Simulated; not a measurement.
## CH2ClF2Si: geometry relaxation (part 1 of 2)

- system: CH2ClF2Si, multiplicity 2
- method: B3LYP/def2-SVP, UKS

Figures and captions count atoms from 1; the log counts them from 0 in places.

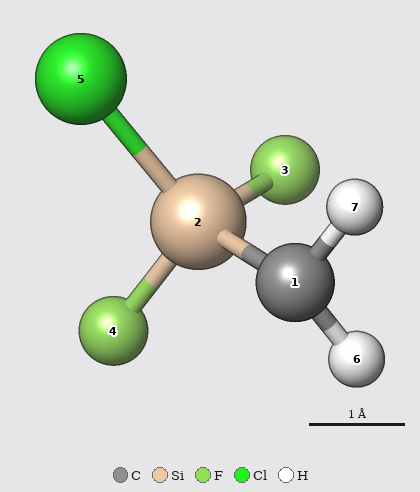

The structure as given in the input (ball-and-stick view, seen at a tilt; atoms are numbered from 1 in the order of the input). Bond lengths as drawn: Cl–Si 2.03 Å, C–H 1.09 Å, C–Si 1.83 Å and F–Si 1.58 Å.

Results in brief:

| quantity | value |
| --- | --- |
| outcome | converged |
| total energy | −988.418489 hartree |
| basis functions | 88 |
| largest force | 0.012 eV/Å |
| ⟨S²⟩ | 0.753 |
| SCF solution under orbital rotations | stable |
| dipole moment | 2.32 D |
| hardware | 1 thread of Arm Neoverse V2, 24 GiB of memory available, shared host |
| wall time | 2.7 min |
| peak memory | 0.25 GiB |

The input:
```yaml
crystal:
  periodic: [false, false, false]
  atoms:
    - {symbol: C, position_ang: [-0.808500, -0.299000, 0.512200]}
    - {symbol: Si, position_ang: [0.690600, 0.151400, -0.439200]}
    - {symbol: F, position_ang: [1.987000, -0.472300, 0.219100]}
    - {symbol: F, position_ang: [0.616200, -0.415600, -1.914200]}
    - {symbol: Cl, position_ang: [0.963100, 2.158500, -0.560900]}
    - {symbol: H, position_ang: [-0.917100, -1.385400, 0.549800]}
    - {symbol: H, position_ang: [-0.740200, 0.080400, 1.533400]}
basis:
  gaussian:
    orbitals: def2-SVP
magnetization:
  spin_polarized: true
  initial_magnetization: 1
hamiltonian:
  xc: {name: B3LYP}
relax: {}
```

Launched with:
```bash
dft run in.yaml --threads 1 --pin off --max-ram 3480MiB --events-out events.jsonl --progress --plain --runs-dir runs
```

Log:
```
The last accepted step is kept in runs//last_step.txt (removed where the run ends without a failure and the disk answers)
Functional definition: B3LYP
  name "B3LYP"
  parameter a0 = 0.2
  parameter ax = 0.72
  parameter ac = 0.81
  exchange = (1 - a0 - ax)*slater_x + ax*b88_x + a0*exact_x
  correlation = (1 - ac)*vwn_rpa_c + ac*lyp_c
887 factors; integrals over basis functions are off by at most 4.8e-4 eV
mean field evaluation 1: about -26890.3739 eV, gradient 3.7e1 eV
mean field evaluation 2: about -26887.1010 eV, gradient 4.9e1 eV
mean field evaluation 4: about -26895.8051 eV, gradient 2.0e0 eV
mean field evaluation 8: about -26895.8330 eV, gradient 9.8e-2 eV
mean field evaluation 16: about -26895.8331 eV, gradient 3.9e-5 eV
mean field -26895.83305142 eV, -988.4036339892 hartree, gradient 3.9e-5 eV, S^2 0.752711; 0 other end points of the search recorded, 0 dependent functions left out
the calculation of the forces begins
reference -26895.83325593 eV, -988.4036415047 hartree; 29, 28 occupied and 59, 60 virtual orbitals, 887 factors
relax step   1: F+E_penalty+E_count = -26895.83305142 eV  Δ(F+E_penalty+E_count) = +0.000e0 eV  max|allowed force component| = 1.560e0 eV/Å  Δτ_max = 0.0000 Å  (30 SCF iters, accepted)
these checks for a lower state are left out or cut short: starts, cluster_reference, orbital_swaps, neighbouring_geometries, increment
887 factors; integrals over basis functions are off by at most 5.6e-4 eV
mean field -26896.10583908 eV, -988.4136587509 hartree, gradient 2.2e-5 eV, S^2 0.753215; 0 other end points of the search recorded, 0 dependent functions left out
[... from here on the field's lines of each further geometry are left out, up to the last ...]
relax step   2: F+E_penalty+E_count = -26896.10583908 eV  Δ(F+E_penalty+E_count) = -2.728e-1 eV  max|allowed force component| = 1.168e0 eV/Å  Δτ_max = 0.1454 Å  (31 SCF iters, accepted)
relax step   3: F+E_penalty+E_count = -26896.07467848 eV  Δ(F+E_penalty+E_count) = +3.116e-2 eV  max|allowed force component| = 2.164e0 eV/Å  Δτ_max = 0.2000 Å  (32 SCF iters, rejected (line search))
relax step   4: F+E_penalty+E_count = -26896.21024378 eV  Δ(F+E_penalty+E_count) = -1.044e-1 eV  max|allowed force component| = 6.281e-1 eV/Å  Δτ_max = 0.0974 Å  (31 SCF iters, accepted)
relax step   5: F+E_penalty+E_count = -26896.22677466 eV  Δ(F+E_penalty+E_count) = -1.653e-2 eV  max|allowed force component| = 3.017e-1 eV/Å  Δτ_max = 0.1000 Å  (31 SCF iters, accepted)
relax step   6: F+E_penalty+E_count = -26896.23173169 eV  Δ(F+E_penalty+E_count) = -4.957e-3 eV  max|allowed force component| = 1.120e-1 eV/Å  Δτ_max = 0.0494 Å  (27 SCF iters, accepted)
relax step   7: F+E_penalty+E_count = -26896.23321807 eV  Δ(F+E_penalty+E_count) = -1.486e-3 eV  max|allowed force component| = 3.814e-2 eV/Å  Δτ_max = 0.0537 Å  (28 SCF iters, accepted)
relax step   8: F+E_penalty+E_count = -26896.23346726 eV  Δ(F+E_penalty+E_count) = -2.492e-4 eV  max|allowed force component| = 3.734e-2 eV/Å  Δτ_max = 0.0265 Å  (28 SCF iters, accepted)
relax step   9: F+E_penalty+E_count = -26896.23364729 eV  Δ(F+E_penalty+E_count) = -1.800e-4 eV  max|allowed force component| = 5.606e-2 eV/Å  Δτ_max = 0.0330 Å  (28 SCF iters, accepted)
relax step  10: F+E_penalty+E_count = -26896.23385317 eV  Δ(F+E_penalty+E_count) = -2.059e-4 eV  max|allowed force component| = 6.368e-2 eV/Å  Δτ_max = 0.0235 Å  (28 SCF iters, accepted)
relax step  11: F+E_penalty+E_count = -26896.23396649 eV  Δ(F+E_penalty+E_count) = -1.133e-4 eV  max|allowed force component| = 1.120e-1 eV/Å  Δτ_max = 0.0664 Å  (27 SCF iters, accepted)
relax step  12: F+E_penalty+E_count = -26896.23405081 eV  Δ(F+E_penalty+E_count) = -8.432e-5 eV  max|allowed force component| = 9.661e-2 eV/Å  Δτ_max = 0.0274 Å  (28 SCF iters, accepted)
relax step  13: F+E_penalty+E_count = -26896.23487011 eV  Δ(F+E_penalty+E_count) = -8.193e-4 eV  max|allowed force component| = 1.680e-2 eV/Å  Δτ_max = 0.0366 Å  (28 SCF iters, accepted)
relax step  14: F+E_penalty+E_count = -26896.23510814 eV  Δ(F+E_penalty+E_count) = -2.380e-4 eV  max|allowed force component| = 1.883e-2 eV/Å  Δτ_max = 0.0357 Å  (28 SCF iters, accepted)
relax step  15: F+E_penalty+E_count = -26896.22208707 eV  Δ(F+E_penalty+E_count) = +1.302e-2 eV  max|allowed force component| = 5.717e-1 eV/Å  Δτ_max = 0.1986 Å  (31 SCF iters, rejected (line search))
relax step  16: F+E_penalty+E_count = -26896.23523972 eV  Δ(F+E_penalty+E_count) = -1.316e-4 eV  max|allowed force component| = 1.032e-2 eV/Å  Δτ_max = 0.0171 Å  (27 SCF iters, accepted)
relax step  17: F+E_penalty+E_count = -26896.23507774 eV  Δ(F+E_penalty+E_count) = +1.620e-4 eV  max|allowed force component| = 1.365e-1 eV/Å  Δτ_max = 0.0980 Å  (29 SCF iters, rejected (line search))
relax step  18: F+E_penalty+E_count = -26896.23555403 eV  Δ(F+E_penalty+E_count) = -3.143e-4 eV  max|allowed force component| = 1.772e-2 eV/Å  Δτ_max = 0.0478 Å  (27 SCF iters, accepted)
relax step  19: F+E_penalty+E_count = -26896.23561691 eV  Δ(F+E_penalty+E_count) = -6.288e-5 eV  max|allowed force component| = 6.506e-2 eV/Å  Δτ_max = 0.0490 Å  (28 SCF iters, accepted)
relax step  20: F+E_penalty+E_count = -26896.23568506 eV  Δ(F+E_penalty+E_count) = -6.815e-5 eV  max|allowed force component| = 7.538e-2 eV/Å  Δτ_max = 0.0298 Å  (28 SCF iters, accepted)
relax step  21: F+E_penalty+E_count = -26896.23584755 eV  Δ(F+E_penalty+E_count) = -1.625e-4 eV  max|allowed force component| = 3.608e-2 eV/Å  Δτ_max = 0.0255 Å  (28 SCF iters, accepted)
relax step  22: F+E_penalty+E_count = -26896.23631038 eV  Δ(F+E_penalty+E_count) = -4.628e-4 eV  max|allowed force component| = 1.326e-2 eV/Å  Δτ_max = 0.0362 Å  (27 SCF iters, accepted)
relax step  23: F+E_penalty+E_count = -26896.23644059 eV  Δ(F+E_penalty+E_count) = -1.302e-4 eV  max|allowed force component| = 2.008e-2 eV/Å  Δτ_max = 0.0242 Å  (28 SCF iters, accepted)
relax step  24: F+E_penalty+E_count = -26896.23633090 eV  Δ(F+E_penalty+E_count) = +1.097e-4 eV  max|allowed force component| = 1.326e-1 eV/Å  Δτ_max = 0.0807 Å  (29 SCF iters, rejected (line search))
relax step  25: F+E_penalty+E_count = -26896.23600871 eV  Δ(F+E_penalty+E_count) = +4.319e-4 eV  max|allowed force component| = 1.083e-1 eV/Å  Δτ_max = 0.0045 Å  (27 SCF iters, rejected (line search))
relax step  26: F+E_penalty+E_count = -26896.23646305 eV  Δ(F+E_penalty+E_count) = -2.246e-5 eV  max|allowed force component| = 2.139e-3 eV/Å  Δτ_max = 0.0022 Å  (23 SCF iters, accepted)
relax step  27: F+E_penalty+E_count = -26896.23667503 eV  Δ(F+E_penalty+E_count) = -2.120e-4 eV  max|allowed force component| = 5.099e-2 eV/Å  Δτ_max = 0.0675 Å  (27 SCF iters, accepted)
relax step  28: F+E_penalty+E_count = -26896.23673740 eV  Δ(F+E_penalty+E_count) = -6.237e-5 eV  max|allowed force component| = 3.087e-2 eV/Å  Δτ_max = 0.0058 Å  (26 SCF iters, accepted)
relax step  29: F+E_penalty+E_count = -26896.23683996 eV  Δ(F+E_penalty+E_count) = -1.026e-4 eV  max|allowed force component| = 1.195e-2 eV/Å  Δτ_max = 0.0168 Å  (26 SCF iters, accepted)
relax step  30: F+E_penalty+E_count = -26896.23694577 eV  Δ(F+E_penalty+E_count) = -1.058e-4 eV  max|allowed force component| = 2.789e-2 eV/Å  Δτ_max = 0.0421 Å  (28 SCF iters, accepted)
relax step  31: F+E_penalty+E_count = -26896.23699542 eV  Δ(F+E_penalty+E_count) = -4.965e-5 eV  max|allowed force component| = 3.310e-2 eV/Å  Δτ_max = 0.0304 Å  (28 SCF iters, accepted)
relax step  32: F+E_penalty+E_count = -26896.23703575 eV  Δ(F+E_penalty+E_count) = -4.033e-5 eV  max|allowed force component| = 1.739e-2 eV/Å  Δτ_max = 0.0100 Å  (26 SCF iters, accepted)
relax step  33: F+E_penalty+E_count = -26896.23706073 eV  Δ(F+E_penalty+E_count) = -2.498e-5 eV  max|allowed force component| = 4.162e-3 eV/Å  Δτ_max = 0.0154 Å  (27 SCF iters, accepted)
relax step  34: F+E_penalty+E_count = -26896.23706933 eV  Δ(F+E_penalty+E_count) = -8.602e-6 eV  max|allowed force component| = 2.907e-3 eV/Å  Δτ_max = 0.0156 Å  (27 SCF iters, accepted)
the calculation of the forces begins
reference -26896.23726791 eV, -988.4184886713 hartree; 29, 28 occupied and 59, 60 virtual orbitals, 887 factors
relax step  35: F+E_penalty+E_count = -26896.23705451 eV  Δ(F+E_penalty+E_count) = +1.482e-5 eV  max|allowed force component| = 8.913e-3 eV/Å  Δτ_max = 0.0156 Å  (26 SCF iters, accepted)
887 factors; integrals over basis functions are off by at most 6.0e-4 eV
mean field evaluation 224: about -26896.2371 eV, gradient 7.2e-4 eV
```

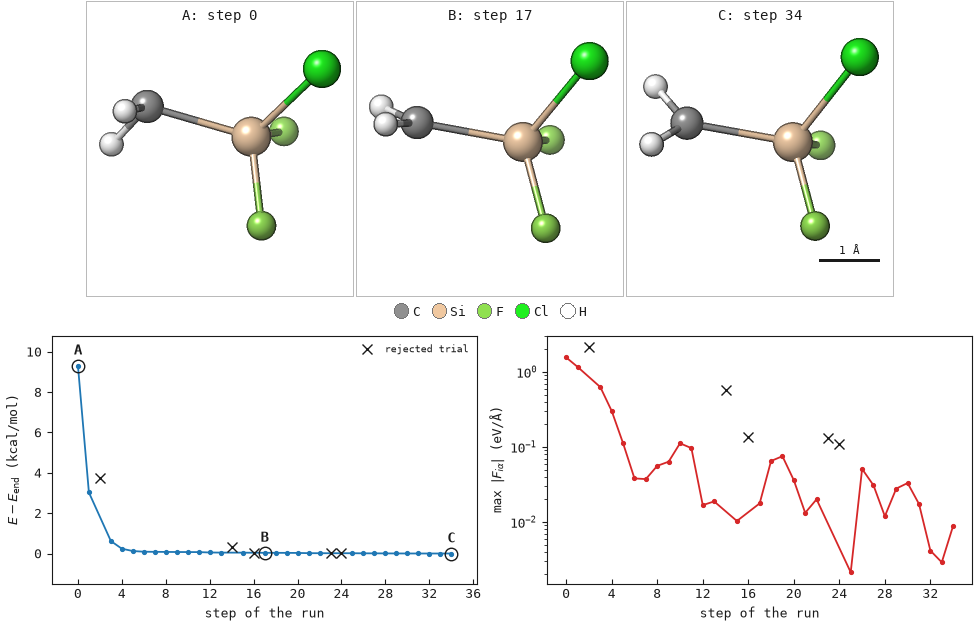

Frames of the relaxation (ball-and-stick view, seen at an oblique angle) above the curves, on which the letters mark them (the first geometry is step 0 here and step 1 in the log).

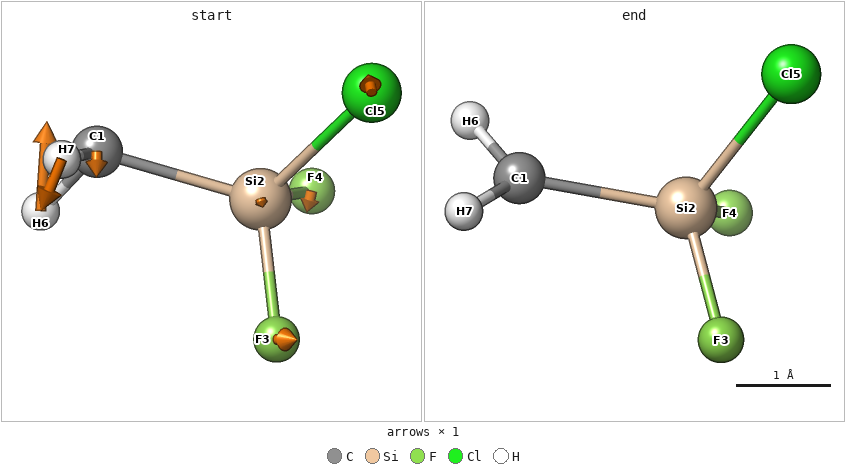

Before (left) and after (right) the relaxation, at one scale (ball-and-stick view, seen at an oblique angle). The orange arrows give the displacements, at true length. The atom that moves furthest after the best rigid fit is H6 (0.98 Å). Largest moves by element: H 0.98 Å, F 0.33 Å, Cl 0.29 Å, C 0.29 Å, Si 0.10 Å. Among the contacts that change: Si2–F3 1.582 → 1.611 Å, Si2–Cl5 2.029 → 2.053 Å, C1–Si2 1.832 → 1.823 Å. Among the angles that change: Si2–C1–H6 110.1° → 122.0°, H6–C1–H7 108.6° → 115.9°. Over 34 geometry steps the energy falls by 9.32 kcal/mol. The largest force component goes from 1.6 to 0.0089 eV/Å. The line search rejected the trial steps at points 2, 14, 16, 23, 24 (counted from 0) and went back. (Atoms are counted from 1 in the order of the input.)
